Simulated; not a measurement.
# AlNH₄ClF: molecular dynamics (part 1 of 5)

AlNH₄ClF, computed with RKS B3LYP/def2-SVP.

It belongs to a series of runs on one base structure; here: dynamics from the highest image of the converged band. Figures and captions count atoms from 1; the log counts them from 0 in places.

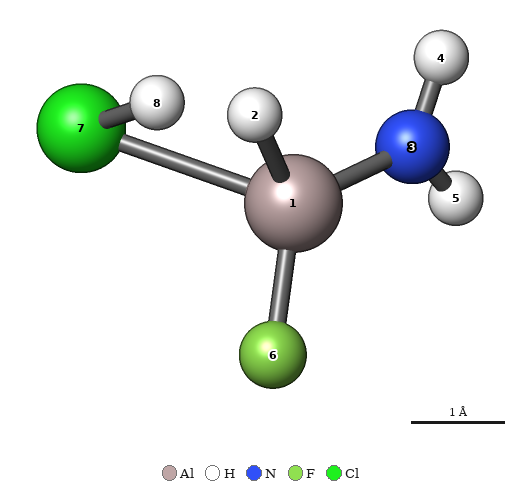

Fig. 1: The input geometry (ball-and-stick view, seen at a tilt; atoms are numbered from 1 in the order of the input). Sticks mark near contacts. Bond lengths as drawn: Al–Cl 2.49 Å, Al–F 1.67 Å, Al–H 1.66 Å, Al–N 1.76 Å, Cl–H 1.45 Å and H–N 1.01 to 1.02 Å.

**Input file**
```yaml
crystal:
  periodic: [false, false, false]
  atoms:
    - { symbol: Al, position_ang: [0.078761, 0.313093, -0.02889] }
    - { symbol: H, position_ang: [0.074532, -0.355136, 1.490351] }
    - { symbol: "N", position_ang: [1.49707, -0.017044, -1.022574] }
    - { symbol: H, position_ang: [2.398102, -0.333711, -0.679593] }
    - { symbol: H, position_ang: [1.548989, 0.178725, -2.017641] }
    - { symbol: F, position_ang: [-1.426634, 0.52503, -0.712097] }
    - { symbol: Cl, position_ang: [0.265959, 2.242389, 1.526389] }
    - { symbol: H, position_ang: [0.165621, 0.827055, 1.847055] }
basis:
  gaussian: { orbitals: def2-SVP }
hamiltonian:
  xc: b3lyp
md:
  timestep: 0.5
  n_steps: 200
  ensemble: nve
  temperature: 100.0
  initial_velocities: maxwell_boltzmann
  seed: 6493
```

Run as:
```bash
dft run input.yaml --threads 2 --pin off --max-ram 3072MiB --backend cpu --events-out ev --progress --plain --runs-dir out
```

**Log**
```
Engine: dft, x86_64-unknown-linux-gnu
Functional definition: B3LYP
  parameter a0 = 0.2
  parameter ax = 0.72
  parameter ac = 0.81
  exchange = (1 - a0 - ax)*slater_x + ax*b88_x + a0*exact_x
  correlation = (1 - ac)*vwn_rpa_c + ac*lyp_c
853 factors; integrals over basis functions are off by at most 5.1e-4 eV
mean field evaluation 1: about -23377.6470 eV, gradient 6.7e1 eV
mean field evaluation 2: about -23358.1972 eV, gradient 1.1e2 eV
mean field evaluation 4: about -23386.0963 eV, gradient 6.3e0 eV
mean field evaluation 8: about -23386.1725 eV, gradient 5.8e-2 eV
mean field -23386.17246762 eV, -859.4259864680 hartree, gradient 3.0e-5 eV, S^2 0.000000; 0 other end points of the search recorded, 0 dependent functions left out
the calculation of the forces begins
reference -23386.17271368 eV, -859.4259955104 hartree; 25, 25 occupied and 59, 59 virtual orbitals, 853 factors
md step     0: t =     0.00 fs  T =   100.0 K  F+E_penalty+E_count = -23386.17246762 eV  E_kin = 0.077556 eV  conserved = -23386.09491162 eV  (25 SCF iters)
these checks for a lower state are left out or cut short: starts, cluster_reference, orbital_swaps, neighbouring_geometries, increment
853 factors; integrals over basis functions are off by at most 5.2e-4 eV
mean field evaluation 16: about -23386.1595 eV, gradient 5.1e-1 eV
mean field -23386.17093572 eV, -859.4259301718 hartree, gradient 7.9e-6 eV, S^2 0.000000; 0 other end points of the search recorded, 0 dependent functions left out
the calculation of the forces begins
reference -23386.17118191 eV, -859.4259392191 hartree; 25, 25 occupied and 59, 59 virtual orbitals, 853 factors
md step     1: t =     0.50 fs  T =    98.1 K  F+E_penalty+E_count = -23386.17093572 eV  E_kin = 0.076061 eV  conserved = -23386.09487437 eV  (25 SCF iters)
[... from here on the SCF iterations and repeated set-up lines of each step are left out, up to the last step ...]
md step     2: t =     1.00 fs  T =    93.0 K  F+E_penalty+E_count = -23386.16691095 eV  E_kin = 0.072132 eV  conserved = -23386.09477907 eV  (25 SCF iters)
md step     3: t =     1.50 fs  T =    86.6 K  F+E_penalty+E_count = -23386.16186724 eV  E_kin = 0.067199 eV  conserved = -23386.09466864 eV  (24 SCF iters)
md step     4: t =     2.00 fs  T =    81.1 K  F+E_penalty+E_count = -23386.15750928 eV  E_kin = 0.062914 eV  conserved = -23386.09459486 eV  (23 SCF iters)
md step     5: t =     2.50 fs  T =    77.9 K  F+E_penalty+E_count = -23386.15497647 eV  E_kin = 0.060385 eV  conserved = -23386.09459118 eV  (23 SCF iters)
md step     6: t =     3.00 fs  T =    76.9 K  F+E_penalty+E_count = -23386.15433029 eV  E_kin = 0.059676 eV  conserved = -23386.09465428 eV  (24 SCF iters)
md step     7: t =     3.50 fs  T =    77.2 K  F+E_penalty+E_count = -23386.15460176 eV  E_kin = 0.059855 eV  conserved = -23386.09474720 eV  (24 SCF iters)
md step     8: t =     4.00 fs  T =    76.8 K  F+E_penalty+E_count = -23386.15435444 eV  E_kin = 0.059533 eV  conserved = -23386.09482108 eV  (23 SCF iters)
md step     9: t =     4.50 fs  T =    74.3 K  F+E_penalty+E_count = -23386.15243762 eV  E_kin = 0.057598 eV  conserved = -23386.09483998 eV  (24 SCF iters)
md step    10: t =     5.00 fs  T =    69.3 K  F+E_penalty+E_count = -23386.14854789 eV  E_kin = 0.053752 eV  conserved = -23386.09479570 eV  (24 SCF iters)
md step    11: t =     5.50 fs  T =    62.7 K  F+E_penalty+E_count = -23386.14336729 eV  E_kin = 0.048660 eV  conserved = -23386.09470776 eV  (24 SCF iters)
md step    12: t =     6.00 fs  T =    56.3 K  F+E_penalty+E_count = -23386.13826529 eV  E_kin = 0.043652 eV  conserved = -23386.09461301 eV  (24 SCF iters)
md step    13: t =     6.50 fs  T =    51.8 K  F+E_penalty+E_count = -23386.13471986 eV  E_kin = 0.040169 eV  conserved = -23386.09455124 eV  (24 SCF iters)
md step    14: t =     7.00 fs  T =    50.5 K  F+E_penalty+E_count = -23386.13369569 eV  E_kin = 0.039147 eV  conserved = -23386.09454902 eV  (23 SCF iters)
md step    15: t =     7.50 fs  T =    52.4 K  F+E_penalty+E_count = -23386.13522882 eV  E_kin = 0.040620 eV  conserved = -23386.09460891 eV  (23 SCF iters)
md step    16: t =     8.00 fs  T =    56.3 K  F+E_penalty+E_count = -23386.13838895 eV  E_kin = 0.043681 eV  conserved = -23386.09470764 eV  (24 SCF iters)
md step    17: t =     8.50 fs  T =    60.4 K  F+E_penalty+E_count = -23386.14164522 eV  E_kin = 0.046840 eV  conserved = -23386.09480494 eV  (24 SCF iters)
md step    18: t =     9.00 fs  T =    62.7 K  F+E_penalty+E_count = -23386.14349719 eV  E_kin = 0.048638 eV  conserved = -23386.09485951 eV  (23 SCF iters)
md step    19: t =     9.50 fs  T =    62.2 K  F+E_penalty+E_count = -23386.14311735 eV  E_kin = 0.048271 eV  conserved = -23386.09484672 eV  (23 SCF iters)
md step    20: t =    10.00 fs  T =    59.3 K  F+E_penalty+E_count = -23386.14072880 eV  E_kin = 0.045958 eV  conserved = -23386.09477112 eV  (26 SCF iters)
md step    21: t =    10.50 fs  T =    55.3 K  F+E_penalty+E_count = -23386.13752511 eV  E_kin = 0.042858 eV  conserved = -23386.09466754 eV  (24 SCF iters)
md step    22: t =    11.00 fs  T =    52.3 K  F+E_penalty+E_count = -23386.13512483 eV  E_kin = 0.040538 eV  conserved = -23386.09458643 eV  (23 SCF iters)
md step    23: t =    11.50 fs  T =    51.9 K  F+E_penalty+E_count = -23386.13479133 eV  E_kin = 0.040223 eV  conserved = -23386.09456838 eV  (23 SCF iters)
md step    24: t =    12.00 fs  T =    54.4 K  F+E_penalty+E_count = -23386.13681244 eV  E_kin = 0.042191 eV  conserved = -23386.09462097 eV  (23 SCF iters)
md step    25: t =    12.50 fs  T =    58.9 K  F+E_penalty+E_count = -23386.14038271 eV  E_kin = 0.045668 eV  conserved = -23386.09471503 eV  (23 SCF iters)
md step    26: t =    13.00 fs  T =    63.5 K  F+E_penalty+E_count = -23386.14404801 eV  E_kin = 0.049246 eV  conserved = -23386.09480200 eV  (24 SCF iters)
md step    27: t =    13.50 fs  T =    66.5 K  F+E_penalty+E_count = -23386.14645249 eV  E_kin = 0.051612 eV  conserved = -23386.09484007 eV  (24 SCF iters)
md step    28: t =    14.00 fs  T =    67.3 K  F+E_penalty+E_count = -23386.14698983 eV  E_kin = 0.052177 eV  conserved = -23386.09481322 eV  (22 SCF iters)
md step    29: t =    14.50 fs  T =    66.2 K  F+E_penalty+E_count = -23386.14606102 eV  E_kin = 0.051326 eV  conserved = -23386.09473551 eV  (23 SCF iters)
md step    30: t =    15.00 fs  T =    64.8 K  F+E_penalty+E_count = -23386.14486228 eV  E_kin = 0.050219 eV  conserved = -23386.09464278 eV  (24 SCF iters)
md step    31: t =    15.50 fs  T =    64.8 K  F+E_penalty+E_count = -23386.14482880 eV  E_kin = 0.050252 eV  conserved = -23386.09457695 eV  (24 SCF iters)
md step    32: t =    16.00 fs  T =    67.6 K  F+E_penalty+E_count = -23386.14698112 eV  E_kin = 0.052413 eV  conserved = -23386.09456849 eV  (24 SCF iters)
md step    33: t =    16.50 fs  T =    73.3 K  F+E_penalty+E_count = -23386.15144853 eV  E_kin = 0.056825 eV  conserved = -23386.09462362 eV  (23 SCF iters)
md step    34: t =    17.00 fs  T =    80.8 K  F+E_penalty+E_count = -23386.15737211 eV  E_kin = 0.062651 eV  conserved = -23386.09472107 eV  (24 SCF iters)
md step    35: t =    17.50 fs  T =    88.2 K  F+E_penalty+E_count = -23386.16323708 eV  E_kin = 0.068417 eV  conserved = -23386.09482050 eV  (23 SCF iters)
md step    36: t =    18.00 fs  T =    93.6 K  F+E_penalty+E_count = -23386.16750417 eV  E_kin = 0.072625 eV  conserved = -23386.09487889 eV  (23 SCF iters)
md step    37: t =    18.50 fs  T =    95.9 K  F+E_penalty+E_count = -23386.16928110 eV  E_kin = 0.074413 eV  conserved = -23386.09486846 eV  (23 SCF iters)
md step    38: t =    19.00 fs  T =    95.4 K  F+E_penalty+E_count = -23386.16874724 eV  E_kin = 0.073956 eV  conserved = -23386.09479101 eV  (23 SCF iters)
md step    39: t =    19.50 fs  T =    93.4 K  F+E_penalty+E_count = -23386.16711859 eV  E_kin = 0.072439 eV  conserved = -23386.09467992 eV  (24 SCF iters)
md step    40: t =    20.00 fs  T =    92.2 K  F+E_penalty+E_count = -23386.16612416 eV  E_kin = 0.071537 eV  conserved = -23386.09458717 eV  (23 SCF iters)
md step    41: t =    20.50 fs  T =    93.7 K  F+E_penalty+E_count = -23386.16720210 eV  E_kin = 0.072644 eV  conserved = -23386.09455784 eV  (23 SCF iters)
md step    42: t =    21.00 fs  T =    98.3 K  F+E_penalty+E_count = -23386.17080892 eV  E_kin = 0.076204 eV  conserved = -23386.09460522 eV  (23 SCF iters)
md step    43: t =    21.50 fs  T =   105.1 K  F+E_penalty+E_count = -23386.17621433 eV  E_kin = 0.081510 eV  conserved = -23386.09470390 eV  (26 SCF iters)
md step    44: t =    22.00 fs  T =   112.3 K  F+E_penalty+E_count = -23386.18188875 eV  E_kin = 0.087084 eV  conserved = -23386.09480501 eV  (24 SCF iters)
md step    45: t =    22.50 fs  T =   117.8 K  F+E_penalty+E_count = -23386.18625462 eV  E_kin = 0.091392 eV  conserved = -23386.09486271 eV  (23 SCF iters)
md step    46: t =    23.00 fs  T =   120.6 K  F+E_penalty+E_count = -23386.18839929 eV  E_kin = 0.093544 eV  conserved = -23386.09485517 eV  (24 SCF iters)
md step    47: t =    23.50 fs  T =   120.7 K  F+E_penalty+E_count = -23386.18842433 eV  E_kin = 0.093634 eV  conserved = -23386.09479068 eV  (24 SCF iters)
md step    48: t =    24.00 fs  T =   119.4 K  F+E_penalty+E_count = -23386.18732728 eV  E_kin = 0.092627 eV  conserved = -23386.09470044 eV  (25 SCF iters)
md step    49: t =    24.50 fs  T =   118.5 K  F+E_penalty+E_count = -23386.18652148 eV  E_kin = 0.091899 eV  conserved = -23386.09462293 eV  (25 SCF iters)
md step    50: t =    25.00 fs  T =   119.4 K  F+E_penalty+E_count = -23386.18722718 eV  E_kin = 0.092638 eV  conserved = -23386.09458933 eV  (24 SCF iters)
md step    51: t =    25.50 fs  T =   123.0 K  F+E_penalty+E_count = -23386.18998391 eV  E_kin = 0.095373 eV  conserved = -23386.09461043 eV  (23 SCF iters)
md step    52: t =    26.00 fs  T =   128.7 K  F+E_penalty+E_count = -23386.19447845 eV  E_kin = 0.099805 eV  conserved = -23386.09467327 eV  (24 SCF iters)
md step    53: t =    26.50 fs  T =   135.4 K  F+E_penalty+E_count = -23386.19974501 eV  E_kin = 0.104998 eV  conserved = -23386.09474727 eV  (24 SCF iters)
md step    54: t =    27.00 fs  T =   141.6 K  F+E_penalty+E_count = -23386.20464454 eV  E_kin = 0.109848 eV  conserved = -23386.09479687 eV  (24 SCF iters)
md step    55: t =    27.50 fs  T =   146.5 K  F+E_penalty+E_count = -23386.20842074 eV  E_kin = 0.113624 eV  conserved = -23386.09479657 eV  (25 SCF iters)
md step    56: t =    28.00 fs  T =   150.0 K  F+E_penalty+E_count = -23386.21109584 eV  E_kin = 0.116353 eV  conserved = -23386.09474302 eV  (25 SCF iters)
md step    57: t =    28.50 fs  T =   153.3 K  F+E_penalty+E_count = -23386.21351599 eV  E_kin = 0.118856 eV  conserved = -23386.09465964 eV  (23 SCF iters)
md step    58: t =    29.00 fs  T =   157.8 K  F+E_penalty+E_count = -23386.21698069 eV  E_kin = 0.122392 eV  conserved = -23386.09458886 eV  (23 SCF iters)
md step    59: t =    29.50 fs  T =   165.1 K  F+E_penalty+E_count = -23386.22258407 eV  E_kin = 0.128012 eV  conserved = -23386.09457198 eV  (23 SCF iters)
md step    60: t =    30.00 fs  T =   175.3 K  F+E_penalty+E_count = -23386.23058309 eV  E_kin = 0.135958 eV  conserved = -23386.09462532 eV  (23 SCF iters)
md step    61: t =    30.50 fs  T =   187.5 K  F+E_penalty+E_count = -23386.24015200 eV  E_kin = 0.145423 eV  conserved = -23386.09472862 eV  (24 SCF iters)
md step    62: t =    31.00 fs  T =   199.7 K  F+E_penalty+E_count = -23386.24969479 eV  E_kin = 0.154860 eV  conserved = -23386.09483500 eV  (24 SCF iters)
md step    63: t =    31.50 fs  T =   209.7 K  F+E_penalty+E_count = -23386.25756620 eV  E_kin = 0.162671 eV  conserved = -23386.09489570 eV  (24 SCF iters)
md step    64: t =    32.00 fs  T =   216.5 K  F+E_penalty+E_count = -23386.26282604 eV  E_kin = 0.167942 eV  conserved = -23386.09488383 eV  (25 SCF iters)
md step    65: t =    32.50 fs  T =   220.3 K  F+E_penalty+E_count = -23386.26566150 eV  E_kin = 0.170857 eV  conserved = -23386.09480479 eV  (27 SCF iters)
md step    66: t =    33.00 fs  T =   222.6 K  F+E_penalty+E_count = -23386.26730839 eV  E_kin = 0.172617 eV  conserved = -23386.09469188 eV  (24 SCF iters)
md step    67: t =    33.50 fs  T =   225.6 K  F+E_penalty+E_count = -23386.26953335 eV  E_kin = 0.174942 eV  conserved = -23386.09459171 eV  (25 SCF iters)
md step    68: t =    34.00 fs  T =   231.3 K  F+E_penalty+E_count = -23386.27390456 eV  E_kin = 0.179359 eV  conserved = -23386.09454561 eV  (23 SCF iters)
md step    69: t =    34.50 fs  T =   240.6 K  F+E_penalty+E_count = -23386.28114354 eV  E_kin = 0.186570 eV  conserved = -23386.09457344 eV  (23 SCF iters)
md step    70: t =    35.00 fs  T =   252.9 K  F+E_penalty+E_count = -23386.29081454 eV  E_kin = 0.196149 eV  conserved = -23386.09466548 eV  (23 SCF iters)
md step    71: t =    35.50 fs  T =   266.5 K  F+E_penalty+E_count = -23386.30147726 eV  E_kin = 0.206691 eV  conserved = -23386.09478600 eV  (23 SCF iters)
md step    72: t =    36.00 fs  T =   279.0 K  F+E_penalty+E_count = -23386.31124792 eV  E_kin = 0.216361 eV  conserved = -23386.09488678 eV  (23 SCF iters)
md step    73: t =    36.50 fs  T =   288.3 K  F+E_penalty+E_count = -23386.31855463 eV  E_kin = 0.223629 eV  conserved = -23386.09492582 eV  (29 SCF iters)
md step    74: t =    37.00 fs  T =   293.9 K  F+E_penalty+E_count = -23386.32279158 eV  E_kin = 0.227907 eV  conserved = -23386.09488504 eV  (29 SCF iters)
md step    75: t =    37.50 fs  T =   296.3 K  F+E_penalty+E_count = -23386.32459393 eV  E_kin = 0.229813 eV  conserved = -23386.09478050 eV  (23 SCF iters)
md step    76: t =    38.00 fs  T =   297.7 K  F+E_penalty+E_count = -23386.32557789 eV  E_kin = 0.230919 eV  conserved = -23386.09465925 eV  (24 SCF iters)
md step    77: t =    38.50 fs  T =   300.5 K  F+E_penalty+E_count = -23386.32760981 eV  E_kin = 0.233031 eV  conserved = -23386.09457878 eV  (23 SCF iters)
md step    78: t =    39.00 fs  T =   306.0 K  F+E_penalty+E_count = -23386.33192407 eV  E_kin = 0.237347 eV  conserved = -23386.09457741 eV  (24 SCF iters)
md step    79: t =    39.50 fs  T =   314.5 K  F+E_penalty+E_count = -23386.33853899 eV  E_kin = 0.243886 eV  conserved = -23386.09465342 eV  (23 SCF iters)
md step    80: t =    40.00 fs  T =   324.3 K  F+E_penalty+E_count = -23386.34628488 eV  E_kin = 0.251518 eV  conserved = -23386.09476693 eV  (23 SCF iters)
md step    81: t =    40.50 fs  T =   333.4 K  F+E_penalty+E_count = -23386.35341429 eV  E_kin = 0.258551 eV  conserved = -23386.09486316 eV  (23 SCF iters)
md step    82: t =    41.00 fs  T =   339.8 K  F+E_penalty+E_count = -23386.35844503 eV  E_kin = 0.263544 eV  conserved = -23386.09490068 eV  (29 SCF iters)
md step    83: t =    41.50 fs  T =   342.9 K  F+E_penalty+E_count = -23386.36080519 eV  E_kin = 0.265937 eV  conserved = -23386.09486858 eV  (29 SCF iters)
md step    84: t =    42.00 fs  T =   343.3 K  F+E_penalty+E_count = -23386.36100775 eV  E_kin = 0.266220 eV  conserved = -23386.09478750 eV  (29 SCF iters)
md step    85: t =    42.50 fs  T =   342.5 K  F+E_penalty+E_count = -23386.36033436 eV  E_kin = 0.265637 eV  conserved = -23386.09469776 eV  (24 SCF iters)
md step    86: t =    43.00 fs  T =   342.4 K  F+E_penalty+E_count = -23386.36021451 eV  E_kin = 0.265576 eV  conserved = -23386.09463841 eV  (25 SCF iters)
md step    87: t =    43.50 fs  T =   344.2 K  F+E_penalty+E_count = -23386.36160027 eV  E_kin = 0.266967 eV  conserved = -23386.09463337 eV  (28 SCF iters)
md step    88: t =    44.00 fs  T =   348.0 K  F+E_penalty+E_count = -23386.36459462 eV  E_kin = 0.269914 eV  conserved = -23386.09468058 eV  (23 SCF iters)
md step    89: t =    44.50 fs  T =   352.9 K  F+E_penalty+E_count = -23386.36847910 eV  E_kin = 0.273724 eV  conserved = -23386.09475537 eV  (23 SCF iters)
md step    90: t =    45.00 fs  T =   357.5 K  F+E_penalty+E_count = -23386.37209697 eV  E_kin = 0.277275 eV  conserved = -23386.09482197 eV  (22 SCF iters)
md step    91: t =    45.50 fs  T =   360.5 K  F+E_penalty+E_count = -23386.37441109 eV  E_kin = 0.279562 eV  conserved = -23386.09484893 eV  (23 SCF iters)
md step    92: t =    46.00 fs  T =   361.3 K  F+E_penalty+E_count = -23386.37499630 eV  E_kin = 0.280174 eV  conserved = -23386.09482210 eV  (29 SCF iters)
md step    93: t =    46.50 fs  T =   360.4 K  F+E_penalty+E_count = -23386.37425562 eV  E_kin = 0.279503 eV  conserved = -23386.09475256 eV  (23 SCF iters)
md step    94: t =    47.00 fs  T =   359.2 K  F+E_penalty+E_count = -23386.37324304 eV  E_kin = 0.278569 eV  conserved = -23386.09467441 eV  (23 SCF iters)
md step    95: t =    47.50 fs  T =   359.1 K  F+E_penalty+E_count = -23386.37313729 eV  E_kin = 0.278508 eV  conserved = -23386.09462931 eV  (23 SCF iters)
md step    96: t =    48.00 fs  T =   361.0 K  F+E_penalty+E_count = -23386.37460349 eV  E_kin = 0.279959 eV  conserved = -23386.09464406 eV  (23 SCF iters)
md step    97: t =    48.50 fs  T =   364.5 K  F+E_penalty+E_count = -23386.37738885 eV  E_kin = 0.282676 eV  conserved = -23386.09471321 eV  (29 SCF iters)
md step    98: t =    49.00 fs  T =   368.3 K  F+E_penalty+E_count = -23386.38041000 eV  E_kin = 0.285610 eV  conserved = -23386.09480041 eV  (29 SCF iters)
md step    99: t =    49.50 fs  T =   370.6 K  F+E_penalty+E_count = -23386.38230931 eV  E_kin = 0.287451 eV  conserved = -23386.09485864 eV  (29 SCF iters)
md step   100: t =    50.00 fs  T =   370.5 K  F+E_penalty+E_count = -23386.38217455 eV  E_kin = 0.287318 eV  conserved = -23386.09485636 eV  (29 SCF iters)
md step   101: t =    50.50 fs  T =   367.8 K  F+E_penalty+E_count = -23386.38003000 eV  E_kin = 0.285237 eV  conserved = -23386.09479256 eV  (29 SCF iters)
md step   102: t =    51.00 fs  T =   363.8 K  F+E_penalty+E_count = -23386.37685786 eV  E_kin = 0.282162 eV  conserved = -23386.09469587 eV  (29 SCF iters)
md step   103: t =    51.50 fs  T =   360.4 K  F+E_penalty+E_count = -23386.37416036 eV  E_kin = 0.279551 eV  conserved = -23386.09460985 eV  (23 SCF iters)
md step   104: t =    52.00 fs  T =   359.4 K  F+E_penalty+E_count = -23386.37328469 eV  E_kin = 0.278712 eV  conserved = -23386.09457301 eV  (23 SCF iters)
md step   105: t =    52.50 fs  T =   361.3 K  F+E_penalty+E_count = -23386.37481983 eV  E_kin = 0.280217 eV  conserved = -23386.09460294 eV  (23 SCF iters)
md step   106: t =    53.00 fs  T =   365.7 K  F+E_penalty+E_count = -23386.37832067 eV  E_kin = 0.283632 eV  conserved = -23386.09468905 eV  (23 SCF iters)
md step   107: t =    53.50 fs  T =   370.9 K  F+E_penalty+E_count = -23386.38246614 eV  E_kin = 0.287668 eV  conserved = -23386.09479845 eV  (30 SCF iters)
md step   108: t =    54.00 fs  T =   374.8 K  F+E_penalty+E_count = -23386.38557039 eV  E_kin = 0.290681 eV  conserved = -23386.09488909 eV  (30 SCF iters)
md step   109: t =    54.50 fs  T =   375.6 K  F+E_penalty+E_count = -23386.38624131 eV  E_kin = 0.291316 eV  conserved = -23386.09492532 eV  (27 SCF iters)
md step   110: t =    55.00 fs  T =   372.7 K  F+E_penalty+E_count = -23386.38394120 eV  E_kin = 0.289051 eV  conserved = -23386.09489026 eV  (30 SCF iters)
md step   111: t =    55.50 fs  T =   366.8 K  F+E_penalty+E_count = -23386.37924455 eV  E_kin = 0.284451 eV  conserved = -23386.09479354 eV  (30 SCF iters)
```

Cost: the B3LYP/def2-SVP dynamics run behind this (8 atoms in its input) took 4.5 min of wall time on 2 threads of Intel Xeon Platinum 8488C (Sapphire Rapids), with a peak memory of 0.18 GiB. The host was shared, and the program was a development build.
